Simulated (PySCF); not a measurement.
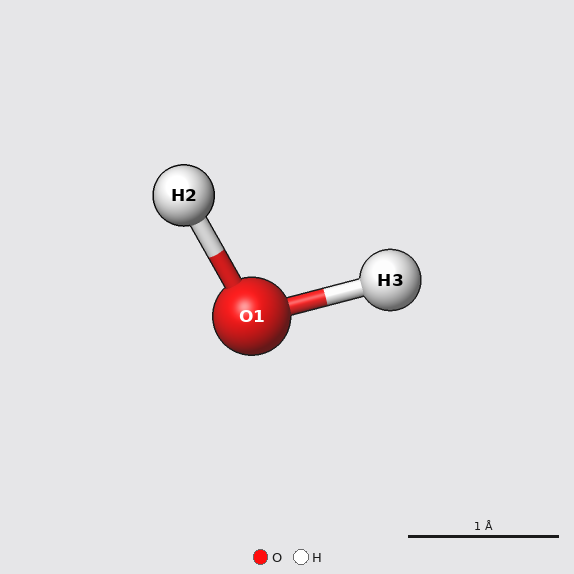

The atoms are numbered. The geometry was computed by an optimisation with PBE0-D4/def2-TZVP. No frequency run is at hand to confirm it as a minimum.

Give the bond lengths.

| bond | length (Å) |
| --- | --- |
| O1–H2 | 0.960 |
| O1–H3 | 0.960 |

Timing: the PBE0-D4/def2-TZVP relaxation behind this (3 atoms in its input) took 2.6 s (wall time) on 4 threads of Arm Neoverse V1. The host was shared with other jobs, which can slow a run.
